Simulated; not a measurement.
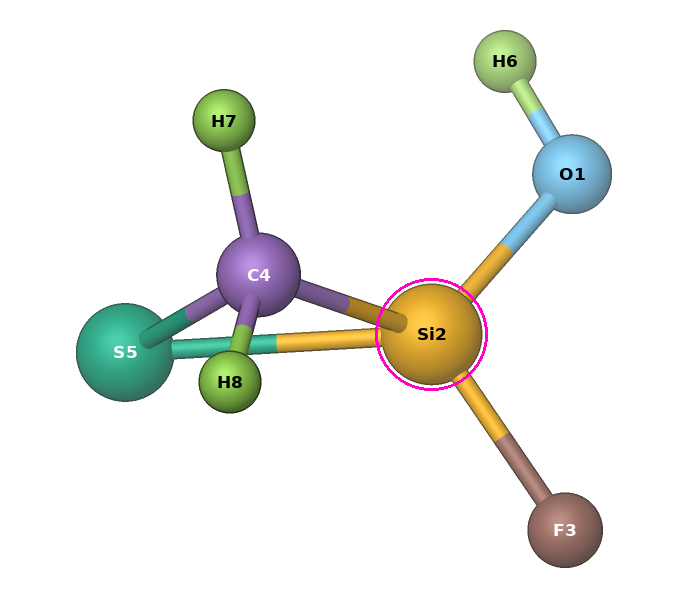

Distant atoms are faded towards the background colour. Circles mark the stereogenic atoms. The geometry was computed by an optimisation with PBE0-D4/def2-TZVP.

Question: Give the R/S and E/Z labels.

Answer: Si2: R (priorities S5 > F3 > O1 > C4).

The PBE0-D4/def2-TZVP relaxation behind this (8 atoms in its input) took 43 s of wall time on 2 threads of Arm Neoverse V2. The host was shared with other jobs. The program was a development build.
